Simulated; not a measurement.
# Dielectric response of NaCl (110) films, part 3 of 5

How well do thin rocksalt NaCl (110) films screen a perpendicular field?

Plane-wave DFT, PBEsol, built-in PAW.

So far. Step 8 (Field on, atoms free, 10 atoms, field -0.05 V/Å): The dipole is -0.0581 e·Å, and the gap on the mesh 4.280 eV. Step 9 (Response with the atoms relaxed, 10 atoms, units 5): The induced dipole is that of a conductor 9.36 Å thick.

## (10) Relaxing the film, 16 atoms, units 8

This step: plane-wave DFT, PBEsol, built-in PAW.

System of this step: NaCl (110), 8 units. The cell holds 16 atoms: 8 Na and 8 Cl. Its edges and angles: a = 3.988 Å, b = 5.640 Å, c = 31.958 Å, α = 90.0°, β = 90.0°, γ = 90.0°. It derives from NaCl (rocksalt NaCl). Vacuum lies along c.

The next thickness, treated alike, so that differences show the interior and the faces cancel.

input.yaml

```yaml
crystal:
  lattice:
    - [3.98808225, 0.0, 0.0]
    - [0.0, 5.64, 0.0]
    - [0.0, 0.0, 31.9582878606]
  atoms:
    - { symbol: Na, position: [0.5, 0.5, 0.2816170891] }
    - { symbol: Cl, position: [0.5, 0.0, 0.2816170891] }
    - { symbol: Na, position: [0.0, 0.0, 0.3440122065] }
    - { symbol: Cl, position: [0.0, 0.5, 0.3440122065] }
    - { symbol: Na, position: [0.5, 0.5, 0.4064073239] }
    - { symbol: Cl, position: [0.5, 0.0, 0.4064073239] }
    - { symbol: Na, position: [0.0, 0.0, 0.4688024413] }
    - { symbol: Cl, position: [0.0, 0.5, 0.4688024413] }
    - { symbol: Na, position: [0.5, 0.5, 0.5311975587] }
    - { symbol: Cl, position: [0.5, 0.0, 0.5311975587] }
    - { symbol: Na, position: [0.0, 0.0, 0.5935926761] }
    - { symbol: Cl, position: [0.0, 0.5, 0.5935926761] }
    - { symbol: Na, position: [0.5, 0.5, 0.6559877935] }
    - { symbol: Cl, position: [0.5, 0.0, 0.6559877935] }
    - { symbol: Na, position: [0.0, 0.0, 0.7183829109] }
    - { symbol: Cl, position: [0.0, 0.5, 0.7183829109] }
kpoints:
  mp_grid: { grid: [8, 6, 1] }
hamiltonian:
  xc: pbesol
scf:
  occupations: { method: fixed }
  convergence: { dr2_threshold: 1.0e-09 }
efield:
  axis: 3
  dipole_correction: true
  ramp_position: 0.97
  ramp_width: 0.06
relax:
  f_tol: 0.003
  max_steps: 100
output:
  write_potential: true
  write_density: true
  volumetric_format: npy
```

Command:

```console
dft run input.yaml --threads 4 --pin off --max-ram 12288MiB --backend cpu --events-out ev --progress --plain --runs-dir out
```

Numbers of over 12 decimals in the logs are rounded to 6 here.

The program printed:

```text
[...]
Crystal: 16 atoms, lattice volume = 718.831 Å³
Basis set: ecut = 420 eV, 14097 PW (Γ), exchange–correlation on 54×80×432 points (8 copies of the dense FFT grid, shifted against one another)
Bands: 80, of which v1, the nominal top of the filled ones, is band 64 counted from 1 (63 counted from 0)
Symmetry: 4 space group operations
k-points: 20 of 48
[...]
- { symbol: Na, position: [0.5, 0.500000, 0.531752] }
    - { symbol: Cl, position: [0.5, 0, 0.530351] }
    - { symbol: Na, position: [0, 0, 0.591100] }
    - { symbol: Cl, position: [0, 0.500000, 0.593044] }
    - { symbol: Na, position: [0.5, 0.500000, 0.657266] }
    - { symbol: Cl, position: [0.5, 0, 0.653736] }
    - { symbol: Na, position: [0, 0, 0.710106] }
    - { symbol: Cl, position: [0, 0.500000, 0.715957] }
[key lines of the parts left out:]
SCF converged after 6 iterations
Free energy (F): -20321.299926 eV
Fermi energy:    -2.360368 eV
Dipole field:    D = 0.000000 V/Å  (p = 0.000000 e·Å, saw-weighted, corrected)
Work function:   Φ+ = 6.2583 eV   Φ− = 6.2583 eV
```

The job ended after 2 min (4 threads of Arm Neoverse V1, shared host; peak memory 1.7 GiB).

Relaxation path:

```
step  energy less that of the first step (eV)  largest force component (eV/Å)
   1                                   0.0000                          0.3633
   2                                  -0.0769                          0.1216
   3                                  -0.0950                          0.0164
   4                                  -0.0953                          0.0054
   5                                  -0.0953                          0.0004
```

The run keeps the 4 symmetry operations that it works with, so distortions that break them were not tested.

The atoms that moved most (Å):

| atom | dx | dy | dz | length |
| --- | --- | --- | --- | --- |
| Na1 | 0.000 | 0.000 | 0.265 | 0.265 |
| Na15 | 0.000 | 0.000 | -0.265 | 0.265 |
| Na11 | 0.000 | 0.000 | -0.080 | 0.080 |
| Na5 | 0.000 | 0.000 | 0.080 | 0.080 |
| Cl2 | 0.000 | 0.000 | 0.078 | 0.078 |
| Cl16 | 0.000 | 0.000 | -0.078 | 0.078 |
| Cl4 | 0.000 | 0.000 | 0.072 | 0.072 |
| Cl14 | 0.000 | 0.000 | -0.072 | 0.072 |

The relaxed structure:

```cif
data_structure
_symmetry_space_group_name_H-M 'P 1'
_symmetry_Int_Tables_number 1
_cell_length_a 3.9881
_cell_length_b 5.6400
_cell_length_c 31.9583
_cell_angle_alpha 90.000
_cell_angle_beta 90.000
_cell_angle_gamma 90.000
_cell_volume 718.83
loop_
_atom_site_label
_atom_site_type_symbol
_atom_site_fract_x
_atom_site_fract_y
_atom_site_fract_z
_atom_site_occupancy
Na1 Na 0.50000 0.50000 0.28989 1
Cl2 Cl 0.50000 0.00000 0.28404 1
Na3 Na 0.00000 0.00000 0.34273 1
Cl4 Cl 0.00000 0.50000 0.34626 1
Na5 Na 0.50000 0.50000 0.40890 1
Cl6 Cl 0.50000 0.00000 0.40696 1
Na7 Na 0.00000 0.00000 0.46825 1
Cl8 Cl 0.00000 0.50000 0.46965 1
Na9 Na 0.50000 0.50000 0.53175 1
Cl10 Cl 0.50000 0.00000 0.53035 1
Na11 Na 0.00000 0.00000 0.59110 1
Cl12 Cl 0.00000 0.50000 0.59304 1
Na13 Na 0.50000 0.50000 0.65727 1
Cl14 Cl 0.50000 0.00000 0.65374 1
Na15 Na 0.00000 0.00000 0.71011 1
Cl16 Cl 0.00000 0.50000 0.71596 1
```

The relaxation took 5 steps and lowered the energy by 0.095 eV; the largest force on the free atoms ends at 4.0e-4 eV/Å.

The gap is 4.38 eV, with the valence edge 6.26 eV and the conduction edge 1.88 eV under the upper vacuum level.

## (11) The relaxed film, single point, 16 atoms, units 8

The next thickness, treated alike, so that differences show the interior and the faces cancel.

input.yaml

```yaml
crystal:
  lattice:
    - [3.98808225, 0.0, 0.0]
    - [0.0, 5.64, 0.0]
    - [0.0, 0.0, 31.9582878606]
  atoms:
    - { symbol: Na, position: [0.5, 0.5, 0.2898936595] }
    - { symbol: Cl, position: [0.5, 0.0, 0.2840431602] }
    - { symbol: Na, position: [0.0, 0.0, 0.3427338107] }
    - { symbol: Cl, position: [0.0, 0.5, 0.3462644572] }
    - { symbol: Na, position: [0.5, 0.5, 0.408900395] }
    - { symbol: Cl, position: [0.5, 0.0, 0.4069561936] }
    - { symbol: Na, position: [0.0, 0.0, 0.4682482454] }
    - { symbol: Cl, position: [0.0, 0.5, 0.4696487089] }
    - { symbol: Na, position: [0.5, 0.5, 0.531751753] }
    - { symbol: Cl, position: [0.5, 0.0, 0.5303512901] }
    - { symbol: Na, position: [0.0, 0.0, 0.5910996015] }
    - { symbol: Cl, position: [0.0, 0.5, 0.5930438095] }
    - { symbol: Na, position: [0.5, 0.5, 0.6572661857] }
    - { symbol: Cl, position: [0.5, 0.0, 0.6537355473] }
    - { symbol: Na, position: [0.0, 0.0, 0.710106342] }
    - { symbol: Cl, position: [0.0, 0.5, 0.7159568403] }
kpoints:
  mp_grid: { grid: [8, 6, 1] }
hamiltonian:
  xc: pbesol
scf:
  occupations: { method: fixed }
  convergence: { dr2_threshold: 1.0e-09 }
efield:
  axis: 3
  dipole_correction: true
  ramp_position: 0.97
  ramp_width: 0.06
output:
  eigenvalues: true
  write_potential: true
  write_density: true
  volumetric_format: npy
  elf: true
```

The program printed:

```text
[...]
Crystal: 16 atoms, lattice volume = 718.831 Å³
Basis set: ecut = 420 eV, 14097 PW (Γ)
Bands: 80, of which v1, the nominal top of the filled ones, is band 64 counted from 1 (63 counted from 0)
Symmetry: 4 space group operations
k-points: 20 of 48
[...]
k-point 1: bands = [... 60 lower, -2.7841, -2.7631, -2.3679, -2.3678, 2.2872, 2.3991, 3.0136, 3.6693, ... 12 higher]
  k-point 2: bands = [... 60 lower, -2.7730, -2.7722, -2.3825, -2.3824, 2.9024, 2.9381, 3.5301, 3.9122, ... 12 higher]
  k-point 19: bands = [... 60 lower, -3.0514, -3.0514, -2.7228, -2.7227, 4.1274, 4.1274, 4.6683, 4.6683, ... 12 higher]
[key lines of the parts left out:]
SCF converged after 8 iterations
Free energy (F): -20321.300384 eV
Fermi energy:    -2.360239 eV
Dipole field:    D = -0.000002 V/Å  (p = -0.000009 e·Å, saw-weighted, corrected)
Work function:   Φ+ = 6.2583 eV   Φ− = 6.2582 eV
```

The job ended after 43 s (4 threads; peak memory 2 GiB; 2.9 min of CPU time).

The gap is 4.38 eV, with the valence edge 6.26 eV and the conduction edge 1.88 eV under the upper vacuum level.

## (12) Atoms held, 16 atoms, units 8, field 0.05 V/Å

input.yaml: that of step 11 with these lines changed.

```diff
@@ -28,3 +28,3 @@
   occupations: { method: fixed }
-  convergence: { dr2_threshold: 1.0e-09 }
+  convergence: { dr2_threshold: 1.0e-10 }
 efield:
@@ -34,4 +34,4 @@
   ramp_width: 0.06
+  amplitude: 0.05
 output:
-  eigenvalues: true
   write_potential: true
@@ -39,2 +39 @@
   volumetric_format: npy
-  elf: true
```

The program printed:

```text
[...]
Crystal: 16 atoms, lattice volume = 718.831 Å³
Basis set: ecut = 420 eV, 14097 PW (Γ)
Bands: 80, of which v1, the nominal top of the filled ones, is band 64 counted from 1 (63 counted from 0)
Symmetry: 4 space group operations
k-points: 20 of 48
[...]
k-point 0: bands = [... 60 lower, -2.7811, -2.6808, -2.4947, -2.2260, 1.9426, 2.2398, 2.8393, 3.5463, ... 12 higher]
  k-point 1: bands = [... 60 lower, -2.8250, -2.6628, -2.5025, -2.2333, 2.1920, 2.4825, 3.0113, 3.6389, ... 12 higher]
  k-point 2: bands = [... 60 lower, -2.8892, -2.6488, -2.5176, -2.2476, 2.7565, 3.0761, 3.5217, 3.9028, ... 12 higher]
  k-point 19: bands = [... 60 lower, -2.9476, -2.9329, -2.8452, -2.5974, 4.0115, 4.2299, 4.6542, 4.6813, ... 12 higher]
[key lines of the parts left out:]
SCF converged after 11 iterations
Free energy (F): -20321.301942 eV
Fermi energy:    -2.226035 eV
Dipole field:    D = 0.015690 V/Å  (p = 0.062328 e·Å, saw-weighted, corrected)
```

It took 46 s on 4 threads; peak memory 2 GiB; 3 min of CPU time.

The dipole is 0.0623 e·Å, and the gap on the mesh 4.169 eV.

## (13) Atoms held, 16 atoms, units 8, field -0.05 V/Å

input.yaml: that of step 12 with these lines changed.

```diff
@@ -34,3 +34,3 @@
   ramp_width: 0.06
-  amplitude: 0.05
+  amplitude: -0.05
 output:
```

The program printed:

```text
[...]
Crystal: 16 atoms, lattice volume = 718.831 Å³
Basis set: ecut = 420 eV, 14097 PW (Γ)
Bands: 80, of which v1, the nominal top of the filled ones, is band 64 counted from 1 (63 counted from 0)
Symmetry: 4 space group operations
k-points: 20 of 48
[...]
k-point 0: bands = [... 60 lower, -2.7811, -2.6808, -2.4946, -2.2261, 1.9425, 2.2398, 2.8393, 3.5463, ... 12 higher]
  k-point 1: bands = [... 60 lower, -2.8250, -2.6628, -2.5024, -2.2334, 2.1918, 2.4826, 3.0113, 3.6389, ... 12 higher]
  k-point 2: bands = [... 60 lower, -2.8891, -2.6489, -2.5175, -2.2477, 2.7562, 3.0763, 3.5217, 3.9028, ... 12 higher]
  k-point 19: bands = [... 60 lower, -2.9476, -2.9329, -2.8452, -2.5975, 4.0115, 4.2299, 4.6543, 4.6813, ... 12 higher]
[key lines of the parts left out:]
SCF converged after 11 iterations
Free energy (F): -20321.301943 eV
Fermi energy:    -2.226134 eV
Dipole field:    D = -0.015694 V/Å  (p = -0.062345 e·Å, saw-weighted, corrected)
```

It took 47 s on 4 threads; peak memory 2 GiB.

The dipole is -0.0623 e·Å, and the gap on the mesh 4.169 eV.

## (14) Response with the atoms held, 16 atoms, units 8

This step: plane-wave DFT, PBEsol, built-in PAW; response to a field along the normal, atoms held.

Local field over the applied field, running mean. From the potentials at -0.05 and 0.05 V/Å; running mean over 1.994 Å, taken twice. Table of local field over applied field by z:

```csv
z (Å),local field over applied field
6,0.977
8,0.662
10,0.368
12,0.394
14,0.391
16,0.390
18,0.391
20,0.394
22,0.368
24,0.672
26,0.979
```

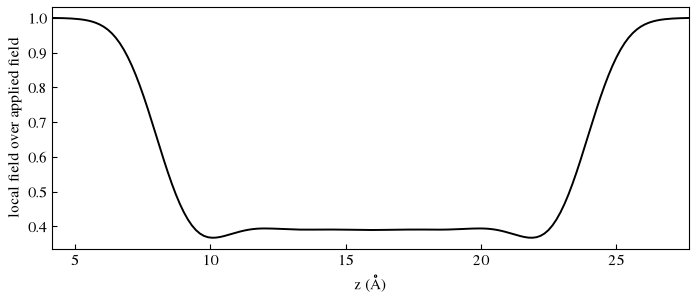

Local field over applied field, plotted against z.

The induced dipole is that of a conductor 10.03 Å thick.

## (15) Relaxing the film, 24 atoms, units 12

This step: plane-wave DFT, PBEsol, built-in PAW.

System of this step: NaCl (110), 12 units. The cell holds 24 atoms: 12 Na and 12 Cl. Cell: a = 3.988 Å, b = 5.640 Å, c = 39.934 Å, α = 90.0°, β = 90.0°, γ = 90.0°. It derives from NaCl (rocksalt NaCl). Vacuum lies along c.

The next thickness, treated alike, so that differences show the interior and the faces cancel.

input.yaml

```yaml
crystal:
  lattice:
    - [3.98808225, 0.0, 0.0]
    - [0.0, 5.64, 0.0]
    - [0.0, 0.0, 39.9344523524]
  atoms:
    - { symbol: Na, position: [0.5, 0.5, 0.2253693107] }
    - { symbol: Cl, position: [0.5, 0.0, 0.2253693107] }
    - { symbol: Na, position: [0.0, 0.0, 0.2753021633] }
    - { symbol: Cl, position: [0.0, 0.5, 0.2753021633] }
    - { symbol: Na, position: [0.5, 0.5, 0.3252350159] }
    - { symbol: Cl, position: [0.5, 0.0, 0.3252350159] }
    - { symbol: Na, position: [0.0, 0.0, 0.3751678685] }
    - { symbol: Cl, position: [0.0, 0.5, 0.3751678685] }
    - { symbol: Na, position: [0.5, 0.5, 0.4251007211] }
    - { symbol: Cl, position: [0.5, 0.0, 0.4251007211] }
    - { symbol: Na, position: [0.0, 0.0, 0.4750335737] }
    - { symbol: Cl, position: [0.0, 0.5, 0.4750335737] }
    - { symbol: Na, position: [0.5, 0.5, 0.5249664263] }
    - { symbol: Cl, position: [0.5, 0.0, 0.5249664263] }
    - { symbol: Na, position: [0.0, 0.0, 0.5748992789] }
    - { symbol: Cl, position: [0.0, 0.5, 0.5748992789] }
    - { symbol: Na, position: [0.5, 0.5, 0.6248321315] }
    - { symbol: Cl, position: [0.5, 0.0, 0.6248321315] }
    - { symbol: Na, position: [0.0, 0.0, 0.6747649841] }
    - { symbol: Cl, position: [0.0, 0.5, 0.6747649841] }
    - { symbol: Na, position: [0.5, 0.5, 0.7246978367] }
    - { symbol: Cl, position: [0.5, 0.0, 0.7246978367] }
    - { symbol: Na, position: [0.0, 0.0, 0.7746306893] }
    - { symbol: Cl, position: [0.0, 0.5, 0.7746306893] }
kpoints:
  mp_grid: { grid: [8, 6, 1] }
hamiltonian:
  xc: pbesol
scf:
  occupations: { method: fixed }
  convergence: { dr2_threshold: 1.0e-09 }
efield:
  axis: 3
  dipole_correction: true
  ramp_position: 0.97
  ramp_width: 0.06
relax:
  f_tol: 0.003
  max_steps: 100
output:
  write_potential: true
  write_density: true
  volumetric_format: npy
```

The program printed:

```text
[...]
Crystal: 24 atoms, lattice volume = 898.237 Å³
Basis set: ecut = 420 eV, 17619 PW (Γ), exchange–correlation on 54×80×540 points (8 copies of the dense FFT grid, shifted against one another)
Bands: 120, of which v1, the nominal top of the filled ones, is band 96 counted from 1 (95 counted from 0)
Symmetry: 4 space group operations
k-points: 20 of 48
[...]
- { symbol: Na, position: [0.5, 0.5, 0.623925] }
    - { symbol: Cl, position: [0.5, 0.0, 0.623149] }
    - { symbol: Na, position: [0.0, 0.0, 0.671744] }
    - { symbol: Cl, position: [0.0, 0.5, 0.673116] }
    - { symbol: Na, position: [0.5, 0.5, 0.724523] }
    - { symbol: Cl, position: [0.5, 0.0, 0.721822] }
    - { symbol: Na, position: [0.0, 0.0, 0.766925] }
    - { symbol: Cl, position: [0.0, 0.5, 0.771514] }
[key lines of the parts left out:]
SCF converged after 6 iterations
Free energy (F): -30482.443482 eV
Fermi energy:    -1.581162 eV
Dipole field:    D = -0.000000 V/Å  (p = -0.000000 e·Å, saw-weighted, corrected)
Work function:   Φ+ = 6.2514 eV   Φ− = 6.2514 eV
```

Wall time 4.9 min (4 threads); peak memory 2.8 GiB.

Relaxation path:

| step | energy less that of the first step (eV) | largest force component (eV/Å) |
| --- | --- | --- |
| 1 | 0.0000 | 0.3633 |
| 2 | -0.0772 | 0.1223 |
| 3 | -0.0973 | 0.0177 |
| 4 | -0.0979 | 0.0090 |
| 5 | -0.0980 | 0.0019 |

The run keeps the 4 symmetry operations that it works with, so distortions that break them were not tested.

The atoms that moved most (Å):

```csv
atom,dx,dy,dz,length
Na1,0.000,0.000,0.308,0.308
Na23,0.000,0.000,-0.308,0.308
Cl2,0.000,0.000,0.124,0.124
Cl24,0.000,0.000,-0.124,0.124
Na5,0.000,0.000,0.121,0.121
Na19,0.000,0.000,-0.121,0.121
Cl4,0.000,0.000,0.115,0.115
Cl22,0.000,0.000,-0.115,0.115
```

Running mean over 1.994 Å of the planar mean; the ramp of the sawtooth is left out. The electron's electrostatic potential energy less the highest filled level by z:

| z (Å) | electron's electrostatic potential energy less the highest filled level (eV) |
| --- | --- |
| 5.0 | 6.25 |
| 7.5 | 5.71 |
| 10.0 | -0.0820 |
| 12.5 | 0.592 |
| 15.0 | 0.494 |
| 17.5 | 0.474 |
| 20.0 | 0.438 |
| 22.5 | 0.485 |
| 25.0 | 0.490 |
| 27.5 | 0.605 |
| 30.0 | -0.0418 |
| 32.5 | 5.81 |
| 35.0 | 6.25 |

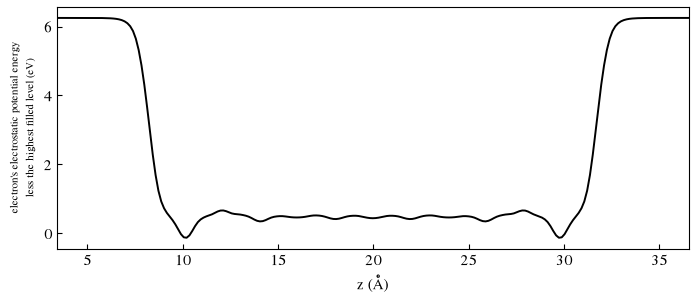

Electron's electrostatic potential energy less the highest filled level against z.

The relaxation took 5 steps and lowered the energy by 0.098 eV; the largest force on the free atoms ends at 0.0019 eV/Å.

The gap is 4.40 eV, with the valence edge 6.25 eV and the conduction edge 1.85 eV under the upper vacuum level.

## (16) The series together

Times are for 4 threads of Arm Neoverse V1, shared host. The runs compared:

```csv
no.,units,gap by band count (eV),"ionisation energy, upper face (eV)","electron affinity, upper face (eV)",time,memory (GiB)
1,5,4.314,6.210,1.897,45 s,1.1
2,8,4.377,6.258,1.881,2 min,1.7
3,12,4.398,6.251,1.854,4.9 min,2.8
```

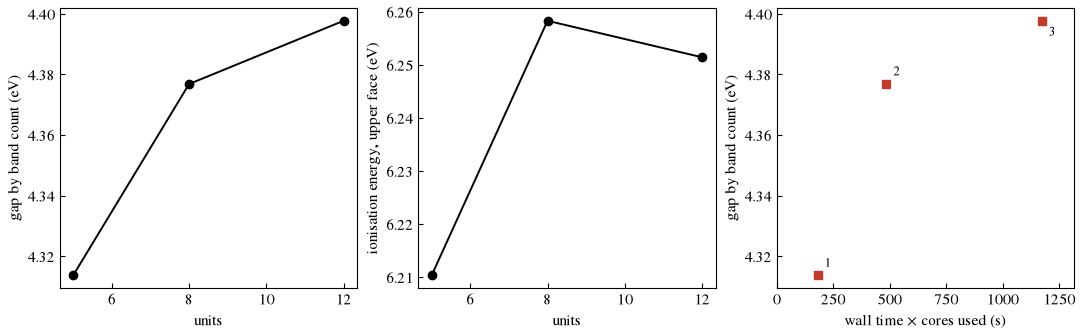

The series as plots; the last panel sets the first result against cost, with the runs numbered as in the table.

The valence density, planar mean (5) oscillates, so the rows of the table below give means over windows of 1.88 Å about each position, cut where the curve ends. Its maxima inside the range that stand out by 2 % of the span (Å: e/Å³): 9.2: 0.722, 11.0: 0.721, 13.0: 0.722, 15.0: 0.721, 16.7: 0.722. Its minima: 10.1: 0.137, 12.0: 0.120, 14.0: 0.120, 15.9: 0.137.

The runs together. Valence density, planar mean against z; means over each step:

```csv
z (Å),5 (e/Å³),8 (e/Å³),12 (e/Å³)
4.70,7.5e-6,6.8e-6,6.0e-6
6.58,0.00183,0.00171,0.00148
8.46,0.271,0.256,0.241
10.34,0.397,0.405,0.408
12.22,0.338,0.323,0.320
14.10,0.327,0.360,0.358
15.98,0.408,0.334,0.339
17.86,0.149,0.360,0.349
19.74,6.6e-4,0.325,0.350
21.62,2.8e-6,0.403,0.356
23.50,0,0.256,0.357
25.38,0,0.00230,0.434
```

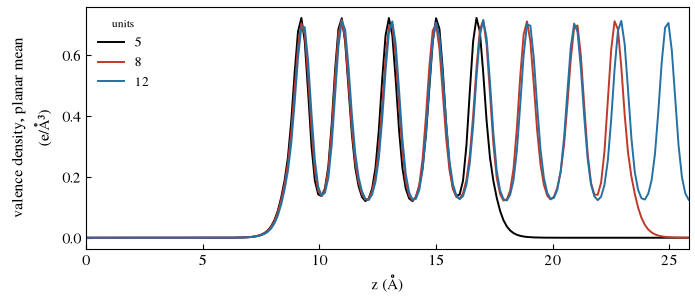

Valence density, planar mean against z.

(Part 3 of 5 ends here.)

[Logs are printed without paths, hosts, clocks, repeated set-up lines and the standing remarks that a program may print on its own settings, such as how far it seeks lower states.]

[Hosts, paths, dates, database ids (printed as entryN), source tags and the programs' standing remarks are cut or masked in the printed files.]

[Maps of the electrostatic potential energy from the program leave out the sawtooth potential of an applied field or a dipole correction, so their vacuum need not be flat; planar profiles and work functions include it.]
